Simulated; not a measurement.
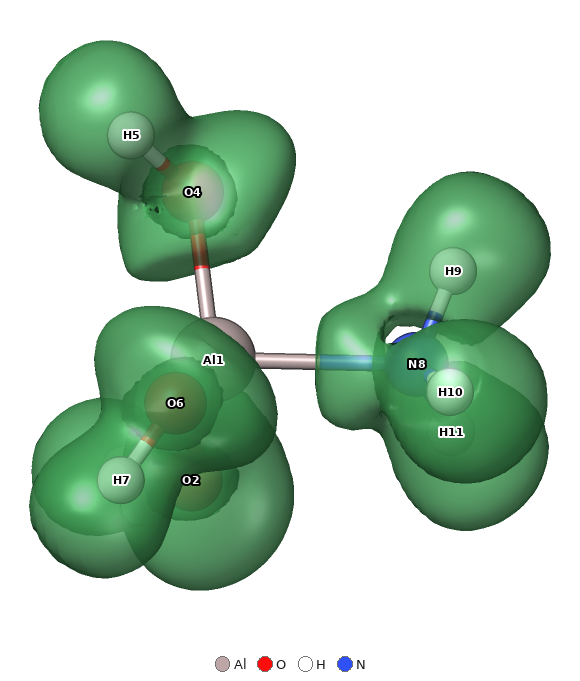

*AlH₆NO₃. Isosurface of the electron localisation function at 0.75 (green), seen across its widest extent. Only the valence region is drawn (cores and ρ < 0.01 e/Å³ removed).*

These are results of an electronic-structure code, RKS B3LYP-D4/def2-SVP, not measurements.

```xyz
11

Al   -0.1117    0.0905    0.3623
O    -0.6027   -0.4514    1.9338
H    -0.2746   -1.2733    2.3074
O     1.5139   -0.2314   -0.1427
H     1.6957   -0.6931   -0.9653
O    -1.3114    0.1782   -0.8842
H    -2.1472   -0.2889   -0.8065
N     0.0999    2.0477    0.8181
H     1.0645    2.3329    0.6376
H    -0.5284    2.6233    0.2547
H    -0.1105    2.1923    1.8076
```

**Identify the bonds, lone pairs and shells in this picture.**

The surface consists of one joined region spread over several atoms (H, N), in which their bonds and any lone pairs are merged and three joined regions spread over several atoms (H, O), in which their bonds and any lone pairs are merged.

Values along some short contacts:
Al–O (1.73 Å): the ELF peaks at about 0.90 in the valence shell of O, 0.6 Å from its nucleus, and is about 0.45 at the midpoint. Al–N (2.02 Å): the ELF peaks at about 0.95 between the atoms: a shared but strongly polarised pair.

Run time: a run of the B3LYP-D4/def2-SVP relaxation behind this (11 atoms in its input) took 38 s (wall time) on 2 threads of Arm Neoverse V1, with a peak memory of 0.21 GiB. Command: `dft run input.yaml --threads 2 --pin off --max-ram 3072MiB --backend cpu --events-out ev --progress --plain --runs-dir out`. The host was shared, so the time is rough. The program was a development build.
